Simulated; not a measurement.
## Run report: ZnNH3ClF, geometry relaxation

ZnNH3ClF, computed with RKS PBE0/def2-mTZVP.

The input holds or restrains some coordinates. It belongs to a series of runs on one base structure; here: pulled along the bonds that form and break, towards end A. Figures and captions count atoms from 1; the log counts them from 0 in places.

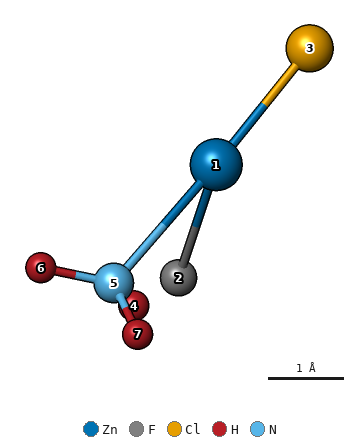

*The input geometry (ball-and-stick view, seen at an oblique angle; atoms are numbered from 1 in the order of the input). Sticks mark near contacts.*

Bond lengths as drawn: Cl–Zn 2.09 Å, F–Zn 2.13 Å, H–N 1.01 Å and N–Zn 2.25 Å.

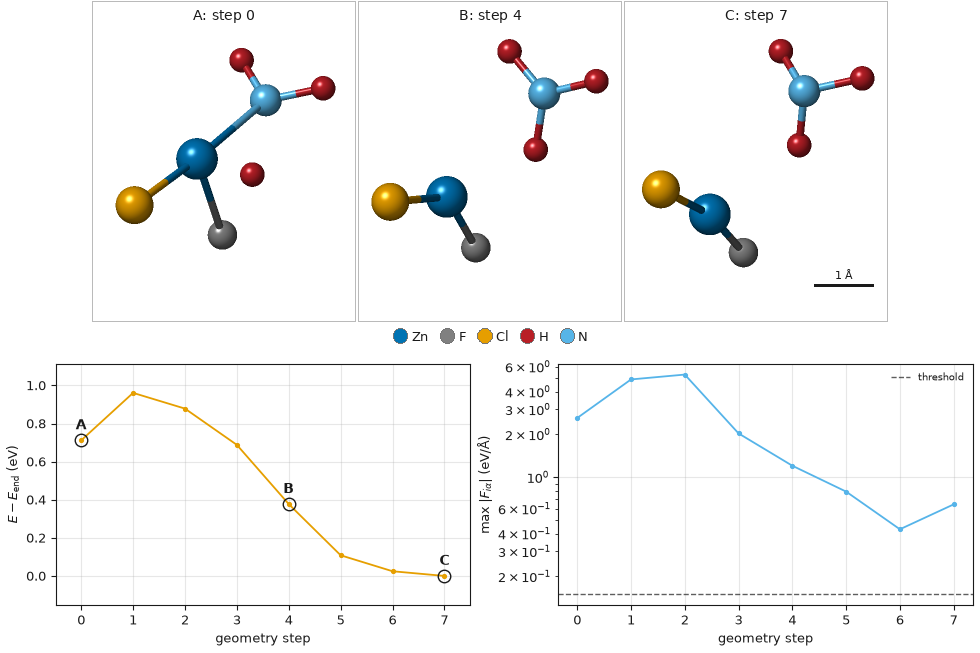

*Frames of the restrained relaxation (ball-and-stick view, seen at an oblique angle) above the curves, on which the letters mark them (the first geometry is step 0 here and step 1 in the log).*

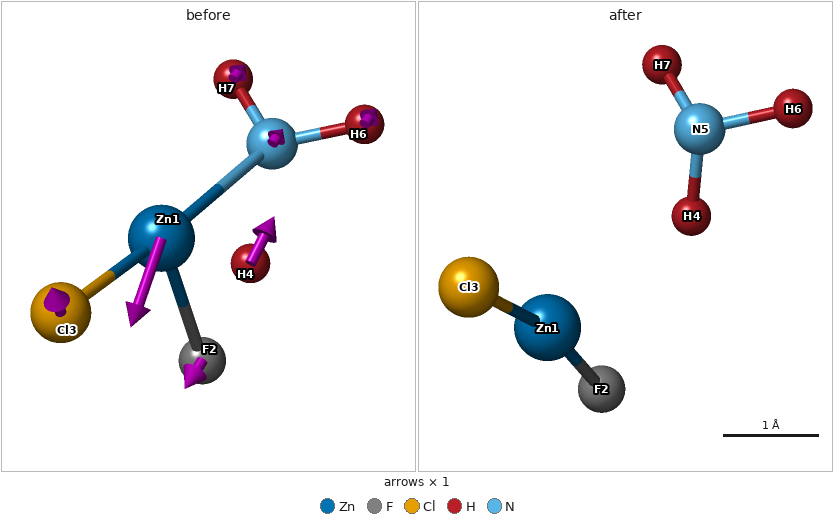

*Before (left) and after (right) the restrained relaxation, at one scale (ball-and-stick view, seen at an oblique angle). The pink arrows give the displacements, at true length.*

The energy falls by 0.712 eV in 7 geometry steps. The largest force component goes from 2.6 to 0.64 eV/Å. The largest move after the best rigid fit is that of Zn1, 1.00 Å. By element the largest moves are Zn 1.00 Å, H 0.59 Å, Cl 0.44 Å, F 0.39 Å, N 0.22 Å. Distances before and after: Zn1–N5 2.252 → 3.220 Å, Zn1–F2 2.127 → 1.777 Å, H4–N5 1.337 → 1.018 Å, N5–H6 1.008 → 1.015 Å. New bonds form: H4–N5 (1.34 → 1.02 Å). Bonds break: Zn1–N5 (2.25 → 3.22 Å). Among the angles that change: F2–Zn1–Cl3 117.8° → 169.6°, H6–N5–H7 109.6° → 107.0°. (Atoms are counted from 1 in the order of the input.)

These pictures come from the run below.

Input file:
```yaml
crystal:
  periodic: [false, false, false]
  atoms:
    - { symbol: Zn, position_ang: [-1.1936, -0.0998, -0.3631] }
    - { symbol: F, position_ang: [0.3961, -1.5085, -0.4819] }
    - { symbol: Cl, position_ang: [-3.0729, -0.6886, -1.066] }
    - { symbol: H, position_ang: [0.9475, -0.561, 0.0217] }
    - { symbol: "N", position_ang: [0.7502, 0.6875, 0.4587] }
    - { symbol: H, position_ang: [0.8808, 0.7836, 1.4537] }
    - { symbol: H, position_ang: [1.292, 1.3869, -0.0232] }
basis:
  gaussian: { orbitals: def2-mTZVP }
hamiltonian:
  xc: pbe0
relax:
  f_tol: 0.15
  max_steps: 25
  restrain:
    - { distance: [0, 4], at: 3.23, k: 30.0 }
    - { distance: [3, 1], at: 2.18, k: 30.0 }
    - { distance: [0, 1], at: 1.79, k: 30.0 }
    - { distance: [3, 4], at: 1.02, k: 30.0 }
```

Run as:
```bash
dft run input.yaml --threads 2 --pin off --max-ram 3072MiB --backend cpu --events-out ev --progress --plain --runs-dir out
```

Output:
```
The last accepted step is kept in [file] (removed where the run ends without a failure and the disk answers)
Engine: dft, x86_64-unknown-linux-gnu
Functional definition: PBE0
  parameter a = 0.25
  parameter kappa = 0.804
  parameter beta = 0.06672455060314922
  exchange = (1 - a)*pbe_x(kappa = kappa, mu = beta*pi^2/3) + a*exact_x
  correlation = pbe_c(beta = beta)
1018 factors; integrals over basis functions are off by at most 7.0e-4 eV
mean field evaluation 1: about -65178.1135 eV, gradient 7.1e1 eV
mean field evaluation 2: about -65160.8846 eV, gradient 1.2e2 eV
mean field evaluation 4: about -65186.5446 eV, gradient 7.8e0 eV
mean field evaluation 8: about -65186.6925 eV, gradient 6.0e-1 eV
mean field evaluation 16: about -65186.6933 eV, gradient 2.1e-5 eV
mean field -65186.69329827 eV, -2395.5667935838 hartree, gradient 1.9e-5 eV, S^2 0.000000; 0 other end points of the search recorded, 0 dependent functions left out
the calculation of the forces begins
reference -65186.69332640 eV, -2395.5667946175 hartree; 33, 33 occupied and 69, 69 virtual orbitals, 1018 factors
relax step   1: F+E_penalty+E_count = -65186.69329827 eV  Δ(F+E_penalty+E_count) = +0.000e0 eV  max|allowed force component| = 2.611e0 eV/Å  E_restraint = 31.77067000 eV  max|allowed force component, restraints' pulls added| = 3.315e1 eV/Å  Δτ_max = 0.0000 Å  (28 SCF iters, accepted)
  distance Zn 0 - N 4 = 2.2525 Å
  distance H 3 - F 1 = 1.2064 Å
  distance Zn 0 - F 1 = 2.1274 Å
  distance H 3 - N 4 = 1.3374 Å
these checks for a lower state are left out or cut short: starts, cluster_reference, orbital_swaps, neighbouring_geometries, increment
1018 factors; integrals over basis functions are off by at most 8.3e-4 eV
mean field -65186.44416506 eV, -2395.5576381072 hartree, gradient 1.1e-5 eV, S^2 0.000000; 0 other end points of the search recorded, 0 dependent functions left out
the calculation of the forces begins
reference -65186.44419375 eV, -2395.5576391614 hartree; 33, 33 occupied and 69, 69 virtual orbitals, 1018 factors
relax step   2: F+E_penalty+E_count = -65186.44416506 eV  Δ(F+E_penalty+E_count) = +2.491e-1 eV  max|allowed force component| = 4.876e0 eV/Å  E_restraint = 13.92705525 eV  max|allowed force component, restraints' pulls added| = 2.178e1 eV/Å  Δτ_max = 0.1935 Å  (37 SCF iters, accepted)
  distance Zn 0 - N 4 = 2.5812 Å
  distance H 3 - F 1 = 1.5242 Å
  distance Zn 0 - F 1 = 2.0254 Å
  distance H 3 - N 4 = 1.1684 Å
these checks for a lower state are left out or cut short: starts, cluster_reference, orbital_swaps, neighbouring_geometries, increment
1018 factors; integrals over basis functions are off by at most 9.5e-4 eV
mean field evaluation 32: about -65186.5268 eV, gradient 1.7e-5 eV
mean field -65186.52675728 eV, -2395.5606733152 hartree, gradient 1.6e-5 eV, S^2 0.000000; 0 other end points of the search recorded, 0 dependent functions left out
the calculation of the forces begins
reference -65186.52678614 eV, -2395.5606743757 hartree; 33, 33 occupied and 69, 69 virtual orbitals, 1018 factors
relax step   3: F+E_penalty+E_count = -65186.52675728 eV  Δ(F+E_penalty+E_count) = -8.259e-2 eV  max|allowed force component| = 5.276e0 eV/Å  E_restraint = 4.50090697 eV  max|allowed force component, restraints' pulls added| = 8.830e0 eV/Å  Δτ_max = 0.1947 Å  (31 SCF iters, accepted)
  distance Zn 0 - N 4 = 2.8035 Å
  distance H 3 - F 1 = 1.8594 Å
  distance Zn 0 - F 1 = 1.9141 Å
  distance H 3 - N 4 = 1.0201 Å
these checks for a lower state are left out or cut short: starts, cluster_reference, orbital_swaps, neighbouring_geometries, increment
1018 factors; integrals over basis functions are off by at most 1.1e-3 eV
mean field -65186.71713553 eV, -2395.5676695869 hartree, gradient 1.9e-5 eV, S^2 0.000000; 0 other end points of the search recorded, 0 dependent functions left out
the calculation of the forces begins
reference -65186.71716523 eV, -2395.5676706785 hartree; 33, 33 occupied and 69, 69 virtual orbitals, 1018 factors
relax step   4: F+E_penalty+E_count = -65186.71713553 eV  Δ(F+E_penalty+E_count) = -1.904e-1 eV  max|allowed force component| = 2.033e0 eV/Å  E_restraint = 0.25761326 eV  max|allowed force component, restraints' pulls added| = 2.114e0 eV/Å  Δτ_max = 0.1947 Å  (31 SCF iters, accepted)
  distance Zn 0 - N 4 = 3.1033 Å
  distance H 3 - F 1 = 2.1526 Å
  distance Zn 0 - F 1 = 1.7829 Å
  distance H 3 - N 4 = 1.0018 Å
these checks for a lower state are left out or cut short: starts, cluster_reference, orbital_swaps, neighbouring_geometries, increment
1018 factors; integrals over basis functions are off by at most 1.0e-3 eV
mean field -65187.02798978 eV, -2395.5790932698 hartree, gradient 8.8e-6 eV, S^2 0.000000; 0 other end points of the search recorded, 0 dependent functions left out
the calculation of the forces begins
reference -65187.02802019 eV, -2395.5790943875 hartree; 33, 33 occupied and 69, 69 virtual orbitals, 1018 factors
relax step   5: F+E_penalty+E_count = -65187.02798978 eV  Δ(F+E_penalty+E_count) = -3.109e-1 eV  max|allowed force component| = 1.204e0 eV/Å  E_restraint = 0.00529119 eV  max|allowed force component, restraints' pulls added| = 1.121e0 eV/Å  Δτ_max = 0.1946 Å  (31 SCF iters, accepted)
  distance Zn 0 - N 4 = 3.2127 Å
  distance H 3 - F 1 = 2.1824 Å
  distance Zn 0 - F 1 = 1.7939 Å
  distance H 3 - N 4 = 1.0256 Å
these checks for a lower state are left out or cut short: starts, cluster_reference, orbital_swaps, neighbouring_geometries, increment
1018 factors; integrals over basis functions are off by at most 9.4e-4 eV
mean field -65187.29654407 eV, -2395.5889624578 hartree, gradient 1.7e-5 eV, S^2 0.000000; 0 other end points of the search recorded, 0 dependent functions left out
the calculation of the forces begins
reference -65187.29657436 eV, -2395.5889635713 hartree; 33, 33 occupied and 69, 69 virtual orbitals, 1018 factors
relax step   6: F+E_penalty+E_count = -65187.29654407 eV  Δ(F+E_penalty+E_count) = -2.686e-1 eV  max|allowed force component| = 7.915e-1 eV/Å  E_restraint = 0.00154232 eV  max|allowed force component, restraints' pulls added| = 8.447e-1 eV/Å  Δτ_max = 0.1912 Å  (30 SCF iters, accepted)
  distance Zn 0 - N 4 = 3.2363 Å
  distance H 3 - F 1 = 2.1800 Å
  distance Zn 0 - F 1 = 1.7966 Å
  distance H 3 - N 4 = 1.0244 Å
these checks for a lower state are left out or cut short: starts, cluster_reference, orbital_swaps, neighbouring_geometries, increment
1018 factors; integrals over basis functions are off by at most 9.6e-4 eV
mean field -65187.38033366 eV, -2395.5920416688 hartree, gradient 1.0e-5 eV, S^2 0.000000; 0 other end points of the search recorded, 0 dependent functions left out
the calculation of the forces begins
reference -65187.38036309 eV, -2395.5920427502 hartree; 33, 33 occupied and 69, 69 virtual orbitals, 1018 factors
relax step   7: F+E_penalty+E_count = -65187.38033366 eV  Δ(F+E_penalty+E_count) = -8.379e-2 eV  max|allowed force component| = 4.299e-1 eV/Å  E_restraint = 0.00257527 eV  max|allowed force component, restraints' pulls added| = 3.085e-1 eV/Å  Δτ_max = 0.2000 Å  (30 SCF iters, accepted)
  distance Zn 0 - N 4 = 3.2242 Å
  distance H 3 - F 1 = 2.1795 Å
  distance Zn 0 - F 1 = 1.7784 Å
  distance H 3 - N 4 = 1.0216 Å
these checks for a lower state are left out or cut short: starts, cluster_reference, orbital_swaps, neighbouring_geometries, increment
1018 factors; integrals over basis functions are off by at most 9.3e-4 eV
mean field evaluation 64: about -65187.4044 eV, gradient 4.1e-1 eV
mean field -65187.40490088 eV, -2395.5929444973 hartree, gradient 1.2e-5 eV, S^2 0.000000; 0 other end points of the search recorded, 0 dependent functions left out
the calculation of the forces begins
reference -65187.40493035 eV, -2395.5929455805 hartree; 33, 33 occupied and 69, 69 virtual orbitals, 1018 factors
relax step   8: F+E_penalty+E_count = -65187.40490088 eV  Δ(F+E_penalty+E_count) = -2.457e-2 eV  max|allowed force component| = 6.436e-1 eV/Å  E_restraint = 0.00401010 eV  max|allowed force component, restraints' pulls added| = 9.499e-2 eV/Å  Δτ_max = 0.0822 Å  (32 SCF iters, accepted)
  distance Zn 0 - N 4 = 3.2200 Å
  distance H 3 - F 1 = 2.1805 Å
  distance Zn 0 - F 1 = 1.7772 Å
  distance H 3 - N 4 = 1.0183 Å
1018 factors; integrals over basis functions are off by at most 9.3e-4 eV
mean field -65187.40490088 eV, -2395.5929444973 hartree, gradient 1.2e-5 eV, S^2 0.000000; 1 other end points of the search recorded, 0 dependent functions left out
the calculation of the forces begins
reference -65187.40493035 eV, -2395.5929455805 hartree; 33, 33 occupied and 69, 69 virtual orbitals, 1018 factors
Total energy: -65187.40493035 eV, -2395.5929455805 hartree
Atom 0 at    -1.421602    -0.991599    -0.752485 Å, force     0.643617     0.018966     0.145986 eV/Å
Atom 1 at     0.169246    -1.778223    -0.659094 Å, force    -0.382335     0.127903    -0.033611 eV/Å
Atom 2 at    -3.400796    -0.381017    -1.041669 Å, force    -0.004676     0.030144     0.020731 eV/Å
Atom 3 at     1.214494    -0.104604     0.268926 Å, force     0.086492     0.115284     0.064342 eV/Å
Atom 4 at     0.897483     0.819820     0.554911 Å, force    -0.262958    -0.159851    -0.123919 eV/Å
Atom 5 at     1.074153     0.922417     1.549545 Å, force    -0.027308    -0.049045    -0.071357 eV/Å
Atom 6 at     1.467122     1.513307     0.079766 Å, force    -0.052833    -0.083400    -0.002173 eV/Å
Dipole moment:     0.374148     0.170133     0.177809 e Å
```

Trajectory as extended XYZ (Å, eV, eV/Å), 8 frames, from step=1 to step=8:
```
7
Properties=species:S:1:pos:R:3:forces:R:3 step=1 energy=-65186.69330
Zn   -1.1936   -0.0998   -0.3631    2.6108  -0.0747   0.6668
F     0.3961   -1.5085   -0.4819   -0.3129   0.4938   0.0945
Cl   -3.0729   -0.6886   -1.0660   -0.3777   0.1511  -0.0440
H     0.9475   -0.5610    0.0217   -0.5187   1.3206   0.3813
N     0.7502    0.6875    0.4587   -1.3300  -2.2342  -1.1807
H     0.8808    0.7836    1.4537   -0.0750   0.1104   0.2031
H     1.2920    1.3869   -0.0232    0.0034   0.2330  -0.1209
7
Properties=species:S:1:pos:R:3:forces:R:3 step=2 energy=-65186.44417
Zn   -1.2885   -0.2470   -0.4455    4.8757  -0.5111   1.0778
F     0.2508   -1.5600   -0.5396   -1.0091   1.0127   0.1111
Cl   -3.1105   -0.6984   -1.0794   -2.6638  -0.2199  -0.7656
H     1.0096   -0.4024    0.0986    0.0780   2.6754   1.0469
N     0.9211    0.6894    0.5051   -2.3507  -3.9904  -2.0726
H     0.8984    0.8006    1.4854    0.3313   0.2252   1.0009
H     1.3192    1.4178   -0.0246    0.7385   0.8082  -0.3985
7
Properties=species:S:1:pos:R:3:forces:R:3 step=3 energy=-65186.52676
Zn   -1.3356   -0.3645   -0.5038    5.2756  -0.7898   1.0677
F     0.1090   -1.6167   -0.5986   -0.8365   1.0637   0.1750
Cl   -3.1597   -0.7022   -1.0934   -3.7100  -0.1286  -0.9944
H     1.1082   -0.2559    0.1805    0.3850   0.1363   0.1142
N     1.0402    0.6962    0.5404   -2.0117  -1.6643  -1.0749
H     0.9045    0.8071    1.5063    0.2401   0.3890   1.0975
H     1.3334    1.4360   -0.0315    0.6575   0.9937  -0.3850
7
Properties=species:S:1:pos:R:3:forces:R:3 step=4 energy=-65186.71714
Zn   -1.3869   -0.5341   -0.5842    2.0325  -0.5142   0.3393
F    -0.0146   -1.6701   -0.6526    0.3244   0.2703   0.1763
Cl   -3.3218   -0.6915   -1.1307   -1.8665   0.3718  -0.3369
H     1.2688   -0.1937    0.2458    0.1809  -0.2802  -0.0915
N     1.1840    0.7404    0.5977   -0.9874  -0.3995  -0.3796
H     0.9139    0.8494    1.5573    0.2263   0.3841  -0.0863
H     1.3567    1.4999   -0.0334    0.0898   0.1677   0.3786
7
Properties=species:S:1:pos:R:3:forces:R:3 step=5 energy=-65187.02799
Zn   -1.4357   -0.7059   -0.6615    0.8632  -0.5888   0.0175
F     0.0650   -1.6885   -0.6416   -0.2909   0.3604   0.0517
Cl   -3.4753   -0.6000   -1.1361   -0.1090   0.3113   0.0847
H     1.3562   -0.1850    0.2720   -0.0078   0.7925   0.3061
N     1.1316    0.7630    0.5925   -1.0951  -1.2037  -0.7443
H     0.9613    0.8878    1.5738    0.3781   0.2519  -0.0689
H     1.3969    1.5286    0.0008    0.2615   0.0764   0.3532
7
Properties=species:S:1:pos:R:3:forces:R:3 step=6 energy=-65187.29654
Zn   -1.4720   -0.8789   -0.7343    0.4949  -0.1972   0.0646
F     0.1301   -1.6848   -0.6262   -0.6685   0.1991  -0.1020
Cl   -3.5379   -0.5123   -1.1203    0.5595   0.0292   0.1505
H     1.3640   -0.1405    0.2930   -0.0807   0.5047   0.1695
N     0.9904    0.7754    0.5593   -0.3176   0.1337  -0.0887
H     1.0523    0.9104    1.5768    0.2116  -0.0234  -0.7915
H     1.4733    1.5308    0.0516   -0.1992  -0.6461   0.5977
7
Properties=species:S:1:pos:R:3:forces:R:3 step=7 energy=-65187.38033
Zn   -1.4236   -0.9475   -0.7472    0.4299  -0.0951   0.0877
F     0.1413   -1.7879   -0.6607   -0.3215   0.2558   0.0079
Cl   -3.4375   -0.4472   -1.0739    0.1331   0.0639   0.0556
H     1.1719   -0.0999    0.2553    0.1766   0.2542   0.1584
N     0.9165    0.8385    0.5681   -0.1796  -0.0668  -0.0823
H     1.1216    0.9250    1.5625   -0.0897  -0.1659  -0.2182
H     1.5099    1.5191    0.0957   -0.1488  -0.2461  -0.0090
7
Properties=species:S:1:pos:R:3:forces:R:3 step=8 energy=-65187.40490
Zn   -1.4216   -0.9916   -0.7525    0.6436   0.0190   0.1460
F     0.1692   -1.7782   -0.6591   -0.3823   0.1279  -0.0336
Cl   -3.4008   -0.3810   -1.0417   -0.0047   0.0301   0.0207
H     1.2145   -0.1046    0.2689    0.0865   0.1153   0.0643
N     0.8975    0.8198    0.5549   -0.2630  -0.1599  -0.1239
H     1.0742    0.9224    1.5495   -0.0273  -0.0490  -0.0714
H     1.4671    1.5133    0.0798   -0.0528  -0.0834  -0.0022
```

Key numbers:

- outcome: converged under the restraints of the input
- total energy: −65187.4049 eV
- mean-field energy: −65187.4049 eV
- largest force (length of the vector) at the end, held atoms and coordinates included: 0.660 eV/Å
- hardware: 2 threads of Intel Xeon (Granite Rapids), 16 GiB of memory available, shared host
- wall time: 13 s (CPU time 25 s)
- peak memory: 0.24 GiB
